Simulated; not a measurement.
**I(V) of Tc(0001) / 5.0 Å / 2 layers Al(111) / 5.0 Å / Tc(0001)**

How does Tc(0001) / 5.0 Å / 2 layers Al(111) / 5.0 Å / Tc(0001) conduct as the bias rises, and where does the voltage fall?

Calculated with an electronic-structure code; plane-wave DFT, PBE, PAW files; density and current solved under bias between two reservoirs (Landauer), atoms on ideal sites; PAW set dft+soft_1.

### 1. Set-up

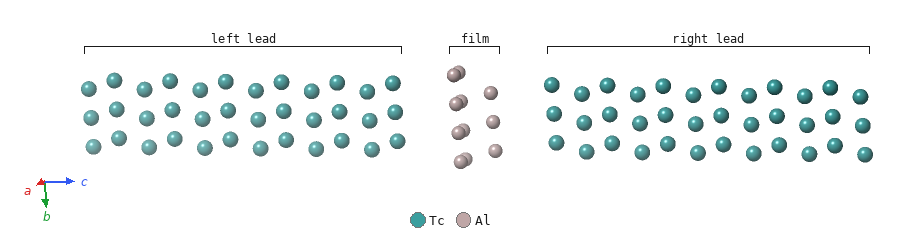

The starting structure, seen from the side, with the c axis across the page (technetium teal, aluminium light grey). 1×3×1 cells are drawn. Some periodic images of atoms are drawn too.

The cell holds 26 atoms: 24 Tc and 2 Al. Its edges and angles: a = 2.740 Å, b = 2.740 Å, c = 74.928 Å, α = 90.0°, β = 90.0°, γ = 120.0°. It derives from Tc and Al. Regions: left lead, 12 atoms (12 Tc); right lead, 12 atoms (12 Tc); film, 2 atoms (2 Al). Vacuum lies along c.

### 2. With a voltage probe of 50 meV

The density is solved on a 8×8 mesh with one point along the slab's normal, since vacuum closes the cell; the transmission takes a finer 16×16 mesh, because tunnelling weighs small parts of the zone. The current is taken at 300 K, and the energy step of 0.036 eV resolves that Fermi function; the density is filled with the wider smearing of 0.1 eV, which the coarser mesh needs. The outer part of each lead acts as a reservoir. The middle film gets a voltage probe: a level width of 0.05 eV and a Fermi level of its own, at which no net current enters it.

input.yaml reads:

```yaml
crystal:
  lattice:
    - [2.74, 0.0, 0.0]
    - [-1.37, 2.3729096064, 0.0]
    - [0.0, 0.0, 74.9284693396]
  atoms:
    - { symbol: Tc, position: [0.3333333333, 0.6666666667, 0.0934224342] }
    - { symbol: Tc, position: [0.6666666667, 0.3333333333, 0.1227704247] }
    - { symbol: Tc, position: [0.3333333333, 0.6666666667, 0.1521184151] }
    - { symbol: Tc, position: [0.6666666667, 0.3333333333, 0.1814664055] }
    - { symbol: Tc, position: [0.3333333333, 0.6666666667, 0.2108143959] }
    - { symbol: Tc, position: [0.6666666667, 0.3333333333, 0.2401623863] }
    - { symbol: Tc, position: [0.3333333333, 0.6666666667, 0.2695103767] }
    - { symbol: Tc, position: [0.6666666667, 0.3333333333, 0.2988583672] }
    - { symbol: Tc, position: [0.3333333333, 0.6666666667, 0.3282063576] }
    - { symbol: Tc, position: [0.6666666667, 0.3333333333, 0.357554348] }
    - { symbol: Tc, position: [0.3333333333, 0.6666666667, 0.3869023384] }
    - { symbol: Tc, position: [0.6666666667, 0.3333333333, 0.4162503288] }
    - { symbol: Al, position: [0.0, 0.0, 0.482980639] }
    - { symbol: Al, position: [0.3333333333, 0.6666666667, 0.517019361] }
    - { symbol: Tc, position: [0.6666666667, 0.3333333333, 0.5837496712] }
    - { symbol: Tc, position: [0.3333333333, 0.6666666667, 0.6130976616] }
    - { symbol: Tc, position: [0.6666666667, 0.3333333333, 0.642445652] }
    - { symbol: Tc, position: [0.3333333333, 0.6666666667, 0.6717936424] }
    - { symbol: Tc, position: [0.6666666667, 0.3333333333, 0.7011416328] }
    - { symbol: Tc, position: [0.3333333333, 0.6666666667, 0.7304896233] }
    - { symbol: Tc, position: [0.6666666667, 0.3333333333, 0.7598376137] }
    - { symbol: Tc, position: [0.3333333333, 0.6666666667, 0.7891856041] }
    - { symbol: Tc, position: [0.6666666667, 0.3333333333, 0.8185335945] }
    - { symbol: Tc, position: [0.3333333333, 0.6666666667, 0.8478815849] }
    - { symbol: Tc, position: [0.6666666667, 0.3333333333, 0.8772295753] }
    - { symbol: Tc, position: [0.3333333333, 0.6666666667, 0.9065775658] }
kpoints:
  mp_grid: { grid: [8, 8, 1] }
hamiltonian:
  xc: pbe
  pseudopotentials: { kind: paw, paw: { Al: "soft_1/Al.paw" } }
scf:
  occupations: { method: fermi_dirac, width: 0.1 }
  max_iter: 80
output:
  current_voltage:
    leads: [[5, 7], [19, 21]]
    bias: [0.5]
    kmesh: [16, 16]
    de: 0.036
    electrode_ends: [11, 14]
    voltage_probe: { sites: [12, 13], broadening: 0.05 }
  write_potential: true
  write_density: true
  volumetric_format: npy
```

Launch:

```
dft run input.yaml --threads 4 --pin off --max-ram 15360MiB --backend cpu --events-out ev --progress --plain --runs-dir out
```

Numbers of over 12 decimals in the logs are rounded to 6 here.

What it wrote:

```text
Engine: dft, x86_64-unknown-linux-gnu
Pseudopotentials: kind: paw
Pseudopotential: Tc, paw, valence charge 15, recommended cutoff 500 eV (normal), Tc.paw
Pseudopotential: Al, paw, valence charge 3, recommended cutoff 420 eV (normal), soft_1/Al.paw
Functional definition: PBE
  parameter kappa = 0.804
  parameter beta = 0.066725
  exchange = pbe_x(kappa = kappa, mu = beta*pi^2/3)
  correlation = pbe_c(beta = beta)
Crystal: 26 atoms, lattice volume = 487.168 Å³
Basis set: ecut = 500 eV, 12033 PW (Γ)
Bands: 220, of which v1, the nominal top of the filled ones, is band 183 counted from 1 (182 counted from 0)
Symmetry: 6 space group operations
Space group: P3m1 (ITA 156), of the structure as read, at distance tolerance 7.9e-5 Å
k-points: 10 of 64 (time reversal used)
Non-local potential: Tc, projectors of the file, l = 0: 3, l = 1: 3, l = 2: 2, l = 3: 2
Non-local potential: Al, projectors of the file, l = 0: 2, l = 1: 2, l = 2: 1
PAW form: soft (Blöchl's): semilocal exchange-correlation on the pseudo side does not see the compensation charge
PAW one-centre angular grid: Tc, 590 points (default); XC on 64 Gauss nodes
PAW one-centre angular grid: Al, 110 points (default); XC on 64 Gauss nodes
Initial wavefunctions: pseudopotential atomic-orbital guess
Functional: x = pbe(κ = 0.804, μ = 0.219515), c = pbe(β = 0.066725)
SCF iter   1: F=—  HF=-130636.642319 eV  |F-HF|=—  |Δ(HF+E_count)|=         —  Δρ=5.57e-2  dr2=1.16e3  ethr=3.10e-3  ⟨swp⟩=7.3  Hψ=8690  notcnv=0
preconditioner: auto → LDOS  [metal: Δε(μ)=0.011 eV  Ē_g=4.652 eV  σ=0.100 eV  W_gap=0.03  n_scr=62 (ndim 8)  ℏωp=22.2 eV  f_vac=0.182  D(μ)=20.77/eV (n_scr^D=192)  β→1.0]
SCF iter   2: F=—  HF=-130628.010040 eV  |F-HF|=—  |Δ(HF+E_count)|=    8.63e0  Δρ=4.28e-2  dr2=2.21e2  ethr=3.10e-3  ⟨swp⟩=3.6  Hψ=5270  notcnv=0  defer=30
SCF iter   3: F=—  HF=-130624.156293 eV  |F-HF|=—  |Δ(HF+E_count)|=    3.85e0  Δρ=9.66e-3  dr2=5.77e1  ethr=3.10e-3  ⟨swp⟩=3.3  Hψ=4032  notcnv=0  defer=8
SCF iter   4: F=—  HF=-130624.018629 eV  |F-HF|=—  |Δ(HF+E_count)|=   1.38e-1  Δρ=8.01e-3  dr2=5.39e0  ethr=3.10e-3  ⟨swp⟩=2.7  Hψ=3091  notcnv=0  defer=8
SCF iter   5: F=—  HF=-130623.915420 eV  |F-HF|=—  |Δ(HF+E_count)|=   1.03e-1  Δρ=3.40e-3  dr2=2.73e0  ethr=1.47e-3  ⟨swp⟩=1.7  Hψ=2925  notcnv=0  defer=8
SCF iter   6: F=—  HF=-130623.875196 eV  |F-HF|=—  |Δ(HF+E_count)|=   4.02e-2  Δρ=1.22e-3  dr2=7.59e-1  ethr=7.47e-4  ⟨swp⟩=2.1  Hψ=2725  notcnv=0  defer=11
SCF iter   7: F=—  HF=-130623.865451 eV  |F-HF|=—  |Δ(HF+E_count)|=   9.75e-3  Δρ=3.45e-4  dr2=2.18e-2  ethr=2.07e-4  ⟨swp⟩=2.2  Hψ=3209  notcnv=0  defer=7
SCF iter   8: F=—  HF=-130623.864291 eV  |F-HF|=—  |Δ(HF+E_count)|=   1.16e-3  Δρ=1.08e-4  dr2=4.72e-3  ethr=5.95e-6  ⟨swp⟩=2.5  Hψ=3020  notcnv=0  defer=7
SCF iter   9: F=—  HF=-130623.864266 eV  |F-HF|=—  |Δ(HF+E_count)|=   2.57e-5  Δρ=2.93e-5  dr2=1.63e-4  ethr=1.29e-6  ⟨swp⟩=1.8  Hψ=2603  notcnv=0  defer=7
SCF iter  10: F=—  HF=-130623.864249 eV  |F-HF|=—  |Δ(HF+E_count)|=   1.63e-5  Δρ=1.00e-5  dr2=6.92e-5  ethr=4.46e-8  ⟨swp⟩=2.1  Hψ=3071  notcnv=0  defer=7
SCF iter  11: F=—  HF=-130623.866268 eV  |F-HF|=—  |Δ(HF+E_count)|=   2.02e-3  Δρ=3.13e-6  dr2=1.02e-5  ethr=1.89e-8  ⟨swp⟩=1.3  Hψ=2241  notcnv=0  defer=7
SCF iter  12: F=—  HF=-130623.866268 eV  |F-HF|=—  |Δ(HF+E_count)|=   1.17e-7  Δρ=9.90e-7  dr2=3.62e-7  ethr=2.79e-9  ⟨swp⟩=2.0  Hψ=2921  notcnv=0  defer=7
SCF iter  13: F=-130623.866268 eV  HF=-130623.866268 eV  |F-HF|=3.23e-8  |Δ(HF+E_count)|=   1.55e-8  Δρ=3.83e-7  dr2=3.30e-8  ethr=2.73e-11  ⟨swp⟩=7.6  Hψ=5906  notcnv=0
SCF 1 converged in 13 iterations: F = -130623.866268 eV  dr2 = 3.30e-8
  greatest PAW one-centre occupation: 0.990 electrons in one spin orbital (limit 2), on the Tc atom at site 17 (counted from 0), in its partial waves of l = 0
bias +0 V, iteration  1: dr2 2.94e-1 eV, mean Fermi level 15.3307 eV
bias +0 V, iteration  2: dr2 2.77e-3 eV, mean Fermi level 15.3322 eV
bias +0 V, iteration  3: dr2 1.06e-4 eV, mean Fermi level 15.3325 eV
bias +0 V, iteration  4: dr2 4.78e-6 eV, mean Fermi level 15.3325 eV
bias +0 V, iteration  5: dr2 1.57e-7 eV, mean Fermi level 15.3325 eV
bias +0 V, iteration  6: dr2 1.44e-8 eV, mean Fermi level 15.3325 eV
transmission: 162 of 1620 steps passed
transmission: 324 of 1620 steps passed
[...]
transmission: 1620 of 1620 steps passed
bias +0.5 V, iteration  1: dr2 1.18e3 eV, mean Fermi level 15.3373 eV
bias +0.5 V, iteration  2: dr2 2.66e1 eV, mean Fermi level 15.3299 eV
bias +0.5 V, iteration  3: dr2 1.25e0 eV, mean Fermi level 15.3322 eV
bias +0.5 V, iteration  4: dr2 1.24e-2 eV, mean Fermi level 15.3330 eV
bias +0.5 V, iteration  5: dr2 7.34e-5 eV, mean Fermi level 15.3330 eV
bias +0.5 V, iteration  6: dr2 6.03e-6 eV, mean Fermi level 15.3330 eV
bias +0.5 V, iteration  7: dr2 1.51e-6 eV, mean Fermi level 15.3330 eV
bias +0.5 V, iteration  8: dr2 7.08e-8 eV, mean Fermi level 15.3330 eV
transmission: 162 of 1620 steps passed
transmission: 324 of 1620 steps passed
[...]
transmission: 1620 of 1620 steps passed
bias +0.5 V, iteration  1: dr2 4.24e-1 eV, mean Fermi level 15.3303 eV
bias +0.5 V, iteration  2: dr2 1.15e-1 eV, mean Fermi level 15.3260 eV
bias +0.5 V, iteration  3: dr2 9.05e-3 eV, mean Fermi level 15.3225 eV
bias +0.5 V, iteration  4: dr2 2.20e-5 eV, mean Fermi level 15.3231 eV
bias +0.5 V, iteration  5: dr2 8.42e-5 eV, mean Fermi level 15.3232 eV
bias +0.5 V, iteration  6: dr2 9.33e-6 eV, mean Fermi level 15.3231 eV
bias +0.5 V, iteration  7: dr2 2.76e-7 eV, mean Fermi level 15.3231 eV
bias +0.5 V, iteration  8: dr2 3.04e-7 eV, mean Fermi level 15.3231 eV
bias +0.5 V, iteration  9: dr2 1.18e-7 eV, mean Fermi level 15.3231 eV
bias +0.5 V, iteration 10: dr2 9.67e-10 eV, mean Fermi level 15.3231 eV
transmission: 162 of 1620 steps passed
transmission: 324 of 1620 steps passed
[...]
transmission: 1620 of 1620 steps passed
bias +0.5 V, iteration  1: dr2 5.74e-2 eV, mean Fermi level 15.3241 eV
bias +0.5 V, iteration  2: dr2 1.01e-2 eV, mean Fermi level 15.3250 eV
bias +0.5 V, iteration  3: dr2 4.97e-4 eV, mean Fermi level 15.3255 eV
bias +0.5 V, iteration  4: dr2 2.09e-5 eV, mean Fermi level 15.3256 eV
bias +0.5 V, iteration  5: dr2 3.13e-8 eV, mean Fermi level 15.3256 eV
transmission: 162 of 1620 steps passed
transmission: 324 of 1620 steps passed
[...]
transmission: 1620 of 1620 steps passed
bias +0.5 V, iteration  1: dr2 5.52e-4 eV, mean Fermi level 15.3255 eV
bias +0.5 V, iteration  2: dr2 1.20e-4 eV, mean Fermi level 15.3254 eV
bias +0.5 V, iteration  3: dr2 5.26e-7 eV, mean Fermi level 15.3253 eV
bias +0.5 V, iteration  4: dr2 2.55e-8 eV, mean Fermi level 15.3253 eV
transmission: 162 of 1620 steps passed
transmission: 324 of 1620 steps passed
[...]
transmission: 1620 of 1620 steps passed
WARN: The output density's exchange-correlation potential varies sharply where the density is thin. Do not read a vacuum level from v_tot or v_xc, or from such a field of the output density. On a cell that repeats whose density bears no net charge and no dipole along the vacuum's axis use v_es (v_loc + v_h of the components); under efield.dipole_correction with no amplitude use v_es + v_field, which holds any externa [...]
SCF converged after 13 iterations
Free energy (F): -130623.866268 eV
Harris-Foulkes:  -130623.866268 eV  (|F-HF|=3.23e-8)
Internal energy: -130623.043195 eV  (E = F + TS)
E sigma→0 (E₀):  -130623.454731 eV
Entropy (-TS):   -0.823073 eV (-31.657 meV/atom)
Fermi energy:    15.325182 eV
--- Per-component energies (eV) ---
  E_band       = -3631.352018
  E_kinetic    = 15005.773675
  E_local      = -502717.323667  (includes V_loc(G=0)·N_el)
  E_nonlocal   = 6886.127240
  E_hartree    = 243609.012829
  E_xc         = -5817.507544
  E_vxc        = -7129.462545  (∫ρ·V_xc dr)
  E_paw        = -79617.144286  (= ΣΔE_a)
  E_vpaw       = -2894.532734  (= ΣTr[D̂ρ^β])
  E_aug_tail   = -0.000712  (compensation charges beyond the density's cutoff)
  E_ewald      = 192028.019270
  E_smearing   = -0.823073  (= −TS)
  E_closure    = -0.000000  (closes the sum)
  Σ components = -130623.866268   (vs F -130623.866268, Δ=0.00e0)
--- Band table (eV; the first three rows and the last of 10) ---
  k-point 0: bands = [... 179 lower, 14.3246, 14.3246, 14.3246, 14.3246, 14.4301, 14.4301, 14.4301, 14.4301, ... 33 higher]
  k-point 1: bands = [... 179 lower, 14.4746, 14.4746, 14.5128, 14.5129, 14.5789, 14.6043, 14.6097, 14.6097, ... 33 higher]
  k-point 2: bands = [... 179 lower, 14.7880, 14.7882, 14.8842, 14.8842, 15.1227, 15.1227, 15.3603, 15.3603, ... 33 higher]
  k-point 9: bands = [... 179 lower, 15.1520, 15.1844, 15.1849, 15.2845, 15.2847, 15.4600, 15.4602, 15.7841, ... 33 higher]
--- Current–voltage curve ---
  leads      : [5, 7] from 7.00 to 31.19 and [19, 21] from 43.74 to 67.93 Å, reservoirs outside 22.39 and 52.54
  electrodes : end at 31.19 and 43.74 Å
  density    : 377 bands, filled at a thermal energy of 1.000e-1 eV; current at 300 K
  bias (V)   current (A)   every other point   every other energy   edges, levels   drop (V)   electrons moved   misfit (meV)   iterations
        +0      0.0000e0            0.0000e0             0.0000e0        0.0000e0     +0.000            0.00e0           52.5   6
      +0.5     6.8130e-7           4.9433e-7            6.8289e-7       1.7273e-8     +0.493           4.16e-3           54.1   27
  At 0 V the conductance is 3.6719e-6 S, 5.6475e13 S/m².
```

Wall time 14 min (4 threads of AMD EPYC 9R14 (Zen 4), shared host); peak memory 5.6 GiB.

Reading the cycles: dr2 is the Hartree energy of the density residual (eV), the measure of convergence; HF is the Harris–Foulkes estimate of the energy, which meets the free energy F at convergence.

This step gave:

| Item | Value |
| --- | --- |
| free energy | -130623.8663 eV |
| energy at zero smearing | -130623.4547 eV |
| Fermi energy | 15.33 eV |
| conductance at 0 V | 5.65e13 S/m² |
| conductance at 0 V per cell | 0.04739 G₀ |
| current at 0.5 V | 6.81e-7 A |
| voltage drop at 0.5 V | 0.4931 V |
| cell area | 6.502 Å² |
| I/V at the lowest positive bias, per cell | 0.01759 G₀ |

Cell area 6.502 Å². The current through one cell, I by bias:

```
bias (V)  current through one cell, I (μA)
   0.000                                 0
   0.500                             0.681
```

Curves for up to five of the biases; the window between the two Fermi levels is ±V/2. Table of transmission per spin, zone mean by energy, zero at the mean Fermi level; read off at these points:

```
energy (eV)     0 V    0.5 V
     -0.540       -   0.0185
     -0.468       -   0.0158
     -0.360       -  0.00729
     -0.288  0.0292  0.00740
     -0.216  0.0222   0.0189
     -0.180  0.0755   0.0222
     -0.108  0.0119  0.00635
     -0.036  0.0200  0.00370
      0.000  0.0422  0.00390
      0.036  0.0522   0.0112
      0.108  0.0223  0.00723
      0.216  0.0108   0.0134
      0.288  0.0203   0.0159
      0.360       -   0.0117
      0.468       -  0.00854
      0.540       -   0.0140
```

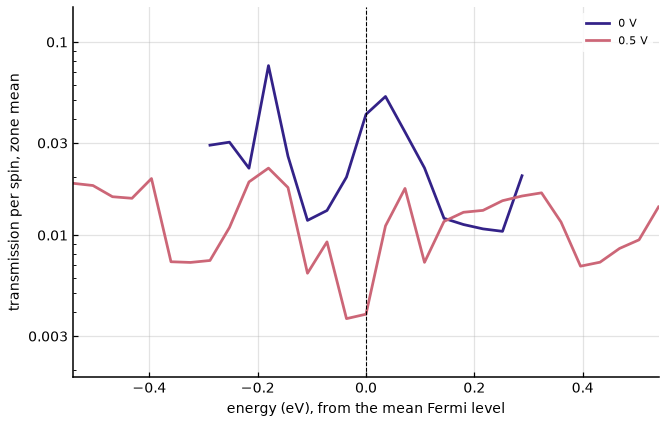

Transmission per spin, zone mean, plotted against energy.

Open channels of the leads at 0 V, zone mean against energy, zero at the Fermi level:

```
energy (eV)  channels left  channels right
     -0.288           1.54            1.54
     -0.252           1.56            1.56
     -0.216           1.61            1.61
     -0.180           1.52            1.52
     -0.144           1.56            1.56
     -0.108           1.52            1.52
     -0.072           1.38            1.38
     -0.036           1.38            1.38
      0.000           1.55            1.55
      0.036           1.59            1.59
      0.072           1.48            1.48
      0.108           1.55            1.55
      0.144            1.5             1.5
      0.180           1.41            1.41
      0.216           1.41            1.41
      0.252           1.41            1.41
      0.288           1.45            1.45
```

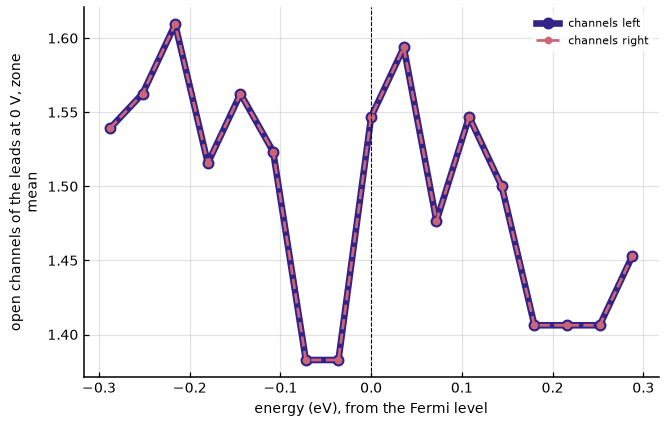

Open channels of the leads at 0 V, zone mean against energy.

Table of Hartree potential energy less that at 0 V, planar mean, 0.5 V by z:

```
z (Å)  Hartree potential energy less that at 0 V, planar mean, 0.5 V (eV)
    0                                                            -0.00757
   10                                                               0.243
   20                                                               0.241
   30                                                               0.237
   40                                                              0.0485
   50                                                              -0.252
   60                                                              -0.257
   70                                                              -0.238
```

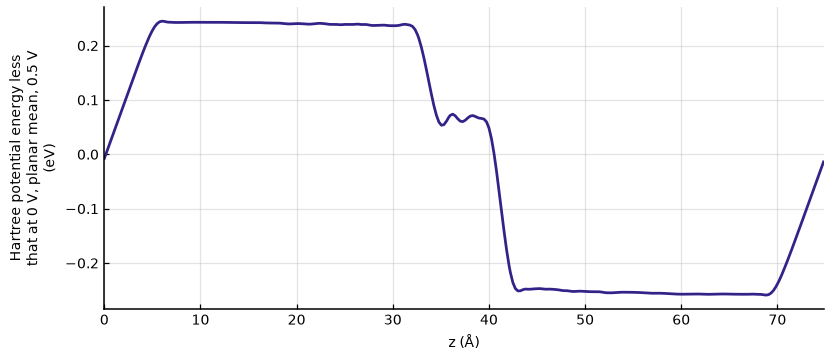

Hartree potential energy less that at 0 V, planar mean, 0.5 V against z.

The biased cycles converged, and the potential of a lead differs from one period to the next by at most 54 meV, more than the few hundredths of an eV wanted.

By hand: at 0.5 V the transmission averages 0.0120 per spin between −V/2 and V/2, so I ≈ G0 T V = 7.748×10⁻⁵ S × 0.0120 × 0.5 V = 4.7e-7 A, against 6.8e-7 A from the program's sum. The listed transmission is the coherent part alone; the rest of the current passes by way of the voltage probe.

(Continued in part 2 of 2.)

[Logs are printed without paths, hosts, clocks, repeated set-up lines and the standing remarks that a program may print on its own settings, such as how far it seeks lower states.]

[Hosts, paths, dates, database ids (printed as entryN), source tags and the programs' standing remarks are cut or masked in the printed files.]
